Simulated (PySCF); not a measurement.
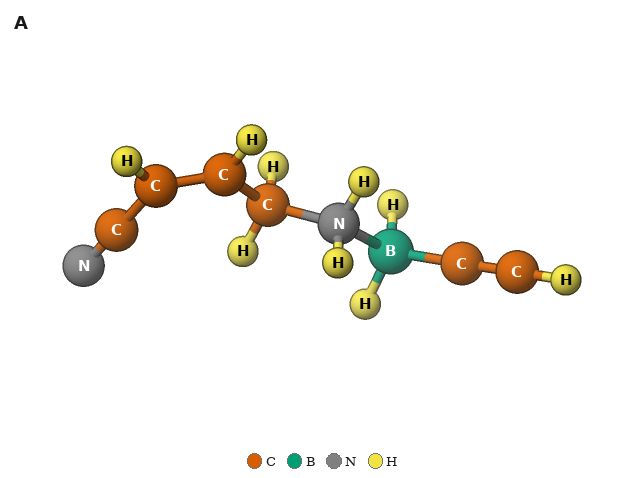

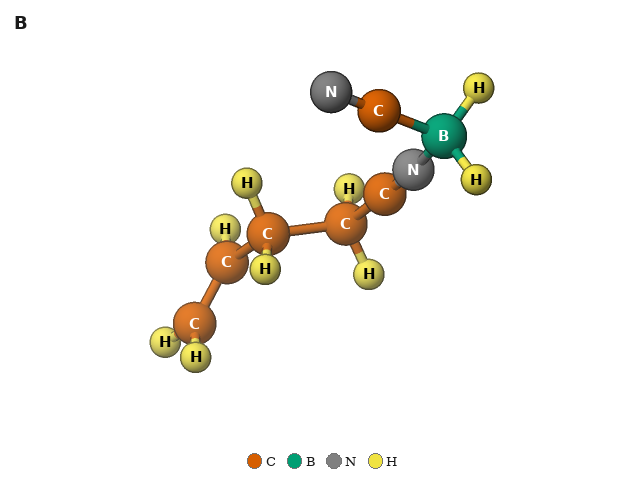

2 stationary structures of one formula. Geometries: GFN2-xTB. Electronic energies: PBE0/pcSseg-1 (PySCF 2.14.0), without zero-point energy. No frequency run is at hand to confirm each as a minimum. Each is one conformer, not always the lowest.

How are they related?

Answer. They are constitutional isomers of C6H9BN2: A `C#C[BH2-][NH2+]C/C=C\C#N`, B `C=CCCC#[N+][BH2-]C#N`.

Rank them by energy, lowest first.

Answer. B is lowest; A lies 1.304 eV above it.

The geometry is semi-empirical. Around B such bond lengths and angles can be off by a tenth of an ångström or more and by several degrees, and values that hang on the shape move with them.

Of two timed runs behind this (PBE0/pcSseg-1 NMR shielding; inputs of 18 atoms), the shorter took 53 s of wall time and the longer 64 s, on one thread of Arm Neoverse N1. The hosts were shared, so the times are rough.
